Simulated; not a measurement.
**NiGe: single-point calculation**

The run: single-point calculation of NiGe (Fd-3m, 4 atoms in the cell). Method and program: DFT, PBE, plane waves, PAW.

The structure was made by swapping elements on the sites of another compound; it need not be a known phase. The run did not end well. Figures and captions count atoms from 1; the log counts them from 0 in places.

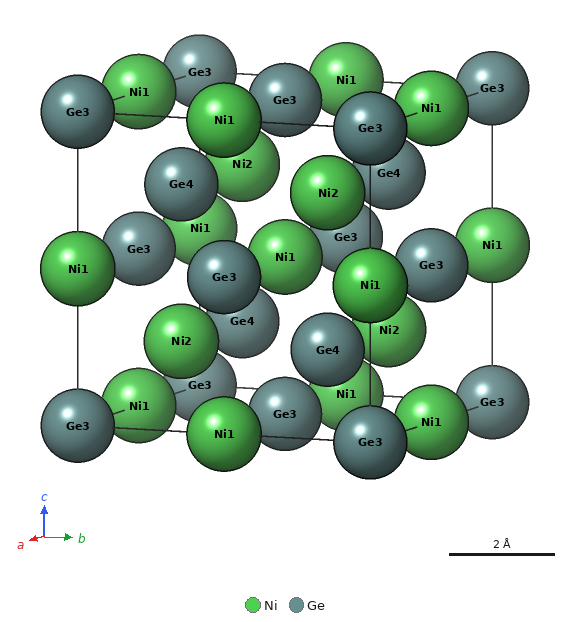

**Figure 1.** The input geometry (spheres-only view of the cell 4 times as large as that of the calculation, set on its symmetry axes, seen slightly off an axis; atoms are numbered from 1 in the order of the input).

Input
```yaml
crystal:
  lattice:
    - [0.0, 3.0193222079, 3.0193222079]
    - [3.0193222079, 0.0, 3.0193222079]
    - [3.0193222079, 3.0193222079, 0.0]
  atoms:
    - { symbol: Ni, position: [0.5, 0.5, 0.5] }
    - { symbol: Ni, position: [0.75, 0.75, 0.75] }
    - { symbol: Ge, position: [0.0, 0.0, 0.0] }
    - { symbol: Ge, position: [0.25, 0.25, 0.25] }
basis:
  ecutwfc: 420
kpoints:
  mp_grid: { grid: [7, 7, 7] }
hamiltonian:
  xc: pbe
scf:
  occupations: { method: gaussian, width: 0.1 }
  lower_state_search: full
output:
  forces: true
  eigenvalues: true
  stress: true
```

Launch command:
```bash
dft run input.yaml --threads 1 --pin off --max-ram 2560MiB --backend cpu --events-out ev --progress --plain --runs-dir out
```

Log
```
the run goes by scf.lower_state_search full: where its kind and settings allow, a search for a lower-energy state can add stability tests and further SCF calculations, which can take many times as long as the SCF (see the manual's entry of the key); standard usually adds fewer, off none
Engine: dft, x86_64-unknown-linux-gnu
Pseudopotentials: kind: paw
Pseudopotential: Ni, paw, valence charge 18, recommended cutoff 420 eV (normal), Ni.paw
Pseudopotential: Ge, paw, valence charge 14, recommended cutoff 420 eV (normal), Ge.paw
Functional definition: PBE
  parameter kappa = 0.804
  parameter beta = 0.06672455060314922
  exchange = pbe_x(kappa = kappa, mu = beta*pi^2/3)
  correlation = pbe_c(beta = beta)
Crystal: 4 atoms, lattice volume = 55.050 Å³
Basis set: ecut = 420 eV, 1067 PW (Γ), exchange–correlation on 60×60×60 points (8 copies of the dense FFT grid, shifted against one another)
Bands: 39, of which v1, the nominal top of the filled ones, is band 32 counted from 1 (31 counted from 0)
Symmetry: 48 space group operations
Space group: Fd-3m (ITA 227), of the structure as read, at distance tolerance 3.8e-5 Å
k-points: 20 of 343
Non-local potential: Ni, projectors of the file, l = 0: 3, l = 1: 2, l = 2: 3, l = 3: 1
Non-local potential: Ge, projectors of the file, l = 0: 2, l = 1: 2, l = 2: 3, l = 3: 1
PAW form: soft (Blöchl's): semilocal exchange-correlation on the pseudo side does not see the compensation charge
PAW one-centre angular grid: Ni, 590 points (default); XC on 64 Gauss nodes
PAW one-centre angular grid: Ge, 590 points (default); XC on 64 Gauss nodes
Initial density: superposition of atomic densities (neutral atoms: chi_scale 0, normalization atom), corrected by the library's trained network
Initial wavefunctions: pseudopotential atomic-orbital guess
Functional: x = pbe(κ = 0.804, μ = 0.2195149727645171), c = pbe(β = 0.06672455060314922)
SCF iter   1: F=—  HF=-20268.726052 eV  |F-HF|=—  |Δ(HF+E_count)|=         —  Δρ=7.72e-3  dr2=3.44e-2  ethr=1.77e-3  ⟨swp⟩=5.2  Hψ=2536  notcnv=0  defer=4
preconditioner: auto → Kerker (q_TF=auto, 2.798 Å⁻¹)  [metal: Δε(μ)=0.082 eV  Ē_g=16.470 eV  σ=0.100 eV  W_gap=0.43  n_scr=14 (ndim 8)  ℏωp=34.7 eV  f_vac=0.000  D(μ)=2.16/eV (n_scr^D=14)]
SCF iter   2: F=—  HF=-20268.723555 eV  |F-HF|=—  |Δ(HF+E_count)|=   2.50e-3  Δρ=3.08e-3  dr2=8.37e-3  ethr=5.38e-5  ⟨swp⟩=1.4  Hψ=982  notcnv=0  defer=5
SCF iter   3: F=—  HF=-20268.722252 eV  |F-HF|=—  |Δ(HF+E_count)|=   1.30e-3  Δρ=1.31e-3  dr2=1.65e-3  ethr=1.31e-5  ⟨swp⟩=1.0  Hψ=749  notcnv=0  defer=5
SCF iter   4: F=—  HF=-20268.721956 eV  |F-HF|=—  |Δ(HF+E_count)|=   2.96e-4  Δρ=2.76e-4  dr2=3.38e-5  ethr=2.59e-6  ⟨swp⟩=2.5  Hψ=1107  notcnv=0  defer=5
SCF iter   5: F=—  HF=-20268.721951 eV  |F-HF|=—  |Δ(HF+E_count)|=   4.84e-6  Δρ=1.75e-4  dr2=1.04e-5  ethr=5.28e-8  ⟨swp⟩=2.0  Hψ=1116  notcnv=0  defer=5
SCF iter   6: F=—  HF=-20268.721945 eV  |F-HF|=—  |Δ(HF+E_count)|=   6.05e-6  Δρ=2.71e-5  dr2=1.92e-7  ethr=1.63e-8  ⟨swp⟩=2.0  Hψ=1223  notcnv=0  defer=5
SCF iter   7: F=-20268.721945 eV  HF=-20268.721945 eV  |F-HF|=4.81e-9  |Δ(HF+E_count)|=   4.26e-7  Δρ=8.37e-6  dr2=1.27e-8  ethr=1.56e-10  ⟨swp⟩=7.8  Hψ=3404  notcnv=0
SCF 1 converged in 7 iterations: F = -20268.721945 eV  dr2 = 1.27e-8
  greatest PAW one-centre occupation: 1.001 electrons in one spin orbital (limit 2), on the Ni atom at site 1 (counted from 0), in its partial waves of l = 1
Symmetry: 1 space group operations
k-points: 172 of 343 (time reversal used)
Initial density: read from a saved state, or passed on in memory by an earlier SCF of this step, an earlier step, the calling program or the single point that the run made first
iter 1 solved again at ethr=2.60e-8 eV; its pass at ethr=3.10e-3 eV (dr2=1.67e-5 eV) is discarded
SCF iter   1: F=—  HF=-20268.721945 eV  |F-HF|=—  |Δ(HF+E_count)|=         —  Δρ=8.45e-6  dr2=1.31e-8  ethr=2.60e-8  ⟨swp⟩=3.0  Hψ=41253  notcnv=0
preconditioner: auto → Kerker (q_TF=auto, 2.798 Å⁻¹)  [metal: Δε(μ)=0.079 eV  Ē_g=16.499 eV  σ=0.100 eV  W_gap=0.42  n_scr=14 (ndim 8)  ℏωp=34.7 eV  f_vac=0.000  D(μ)=2.37/eV (n_scr^D=14)]
iter 2 did not close the SCF: its close was put off for the readings that it lacked (scf_convergence_deferred on its scf_iter line)
SCF iter   2: F=-20268.721945 eV  HF=-20268.721945 eV  |F-HF|=3.43e-9  |Δ(HF+E_count)|=   4.39e-9  Δρ=4.54e-6  dr2=4.07e-9  ethr=2.04e-11  ⟨swp⟩=2.1  Hψ=12216  notcnv=0
iter 3 did not close the SCF: its close was put off for the readings that it lacked (scf_convergence_deferred on its scf_iter line)
SCF iter   3: F=-20268.721945 eV  HF=-20268.721945 eV  |F-HF|=1.75e-10  |Δ(HF+E_count)|=   3.63e-9  Δρ=1.39e-6  dr2=5.81e-10  ethr=6.37e-12  ⟨swp⟩=2.8  Hψ=11321  notcnv=0
iter 4 did not close the SCF: its close was put off for the readings that it lacked (scf_convergence_deferred on its scf_iter line)
SCF iter   4: F=-20268.721945 eV  HF=-20268.721945 eV  |F-HF|=2.91e-11  |Δ(HF+E_count)|=  1.38e-10  Δρ=3.21e-7  dr2=4.40e-11  ethr=1.00e-12  ⟨swp⟩=2.0  Hψ=9346  notcnv=0
iter 5 did not close the SCF: its close was put off for the readings that it lacked (scf_convergence_deferred on its scf_iter line)
SCF iter   5: F=-20268.721945 eV  HF=-20268.721945 eV  |F-HF|=1.09e-11  |Δ(HF+E_count)|=  1.09e-11  Δρ=1.08e-7  dr2=1.23e-11  ethr=1.00e-12  ⟨swp⟩=1.0  Hψ=6708  notcnv=0
SCF iter   6: F=-20268.721945 eV  HF=-20268.721945 eV  |F-HF|=7.28e-12  |Δ(HF+E_count)|=    0.00e0  Δρ=1.16e-7  dr2=8.22e-12  ethr=1.00e-12  ⟨swp⟩=1.0  Hψ=14104  notcnv=0
SCF 2 converged in 6 iterations: F = -20268.721945 eV  dr2 = 8.22e-12
```

Outcome

| quantity | value |
| --- | --- |
| outcome | stopped at the time limit |
| space group (tolerance 0.01 Å) | Fd-3m (227) |
| hardware | 1 thread of an x86-64 CPU, shared host |
| wall time | 2.3 min |
| peak memory | 0.64 GiB |

Diagnosis

Settings chosen away from the usual ones: scf.lower_state_search set to full; kpoints.mp_grid.grid set to [7, 7, 7] (from [14, 14, 14]). The run was cut off by its time limit, so the output is incomplete.
